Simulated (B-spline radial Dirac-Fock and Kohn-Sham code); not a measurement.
Neutral lawrencium. Method: Dirac partial waves in the static Dirac–Fock field with Furness–McCarthy exchange, no polarisation or absorption (computed with a B-spline radial code).

A figure with this caption is to be made: «Differential cross section for elastic electron scattering and the Sherman function against angle at 66.5 eV and 5.11 keV, computed at the marked angles.» What will it show?

At 66.5 eV the cross section is 225 bohr²/sr at 5°, 0.31 at 90° and 3.8 at 175°, with minima near 70°, 95° and 145°; among the marked angles the Sherman function is largest in size at 65° (−0.95), though it can peak far more sharply between them at a deep minimum; the integral is 58.3 bohr². At 5.11 keV the cross section is 42.2 bohr²/sr at 5°, 0.033 at 90° and 0.15 at 175°, with minima near 75° and 130°; among the marked angles the Sherman function is largest in size at 120° (0.56), though it can peak far more sharply between them at a deep minimum; the integral is 5.95 bohr². The model is rough under about 200 eV.

The computed plot:

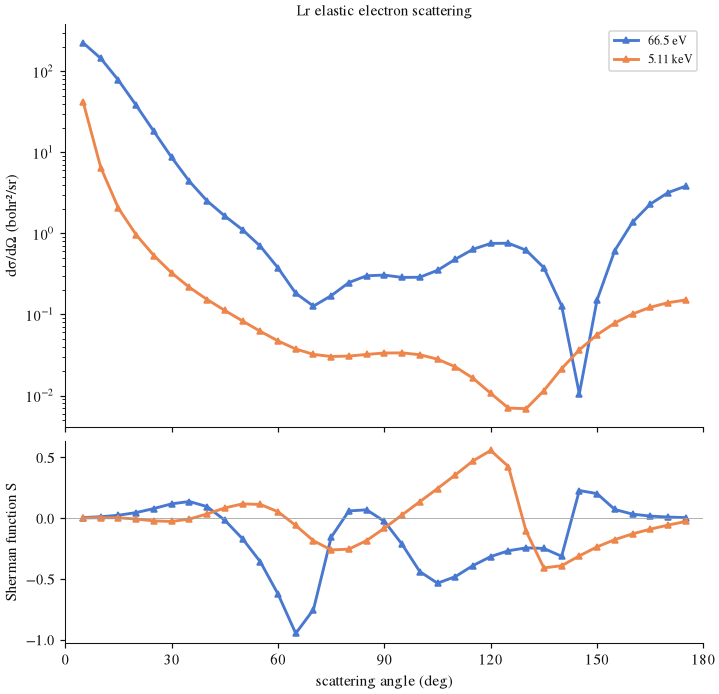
